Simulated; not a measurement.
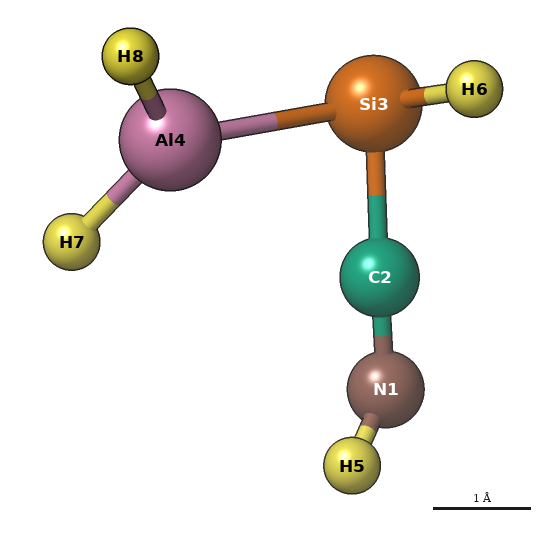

Numbered structure. The computed structure is the end point of a PBE0-D4/def2-TZVP optimisation. No frequency run is at hand to confirm it as a minimum.

List the bonds and their lengths.

```json
{"bond": "N1–C2", "length (Å)": "1.198"}
{"bond": "N1–H5", "length (Å)": "1.012"}
{"bond": "C2–Si3", "length (Å)": "1.797"}
{"bond": "Si3–Al4", "length (Å)": "2.414"}
{"bond": "Si3–H6", "length (Å)": "1.504"}
{"bond": "Al4–H7", "length (Å)": "1.591"}
{"bond": "Al4–H8", "length (Å)": "1.589"}
```

Run time: the PBE0-D4/def2-TZVP run behind this (8 atoms in its input) took 21 s on 2 threads of AMD EPYC 9R45. The host was shared with other jobs. The program was a development build.
